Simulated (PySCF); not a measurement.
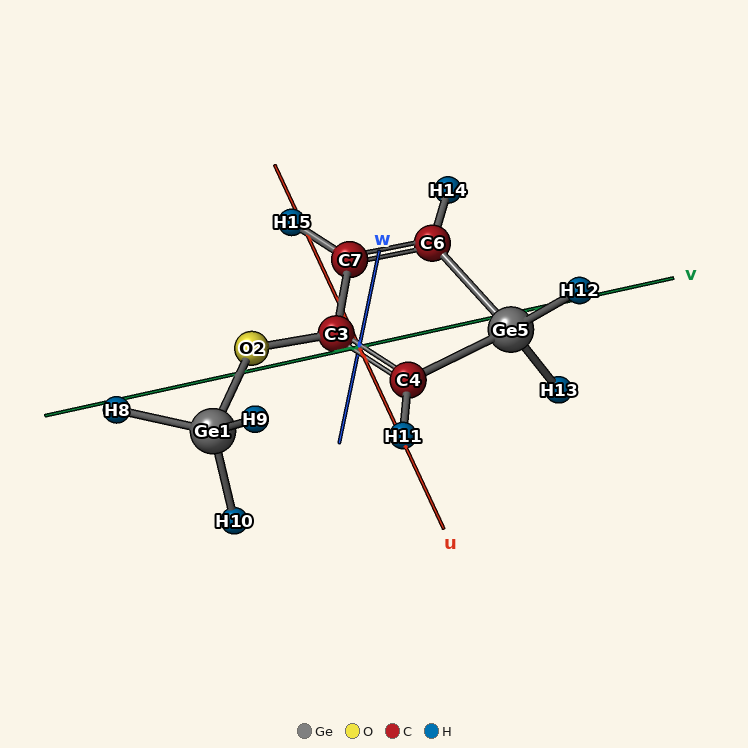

The lines u, v and w are the principal axes of the static dipole polarisability. Computed geometry: GFN2-xTB optimisation. No frequency run is at hand to confirm it as a minimum. Level of theory: B3LYP/def2-SVPD (PySCF 2.14.0).

Question. Along which axis is the molecule most polarisable, and along which least?

Answer. Most along v (nearly parallel to the C6–C7 bond), least along w.

Question. Give the three principal values.

Answer. u 103.8, v 139.3, w 80.1 bohr³; mean 107.7, anisotropy 51.6 bohr³.

The geometry is semi-empirical. Around Ge such bond lengths and angles can be off by a tenth of an ångström or more and by several degrees, and values that hang on the shape move with them.

Run time: the TDDFT B3LYP/def2-SVPD run behind this (15 atoms in its input) took 76 s on one thread of Arm Neoverse V1, with a peak memory of 0.98 GiB. The host was shared with other jobs.
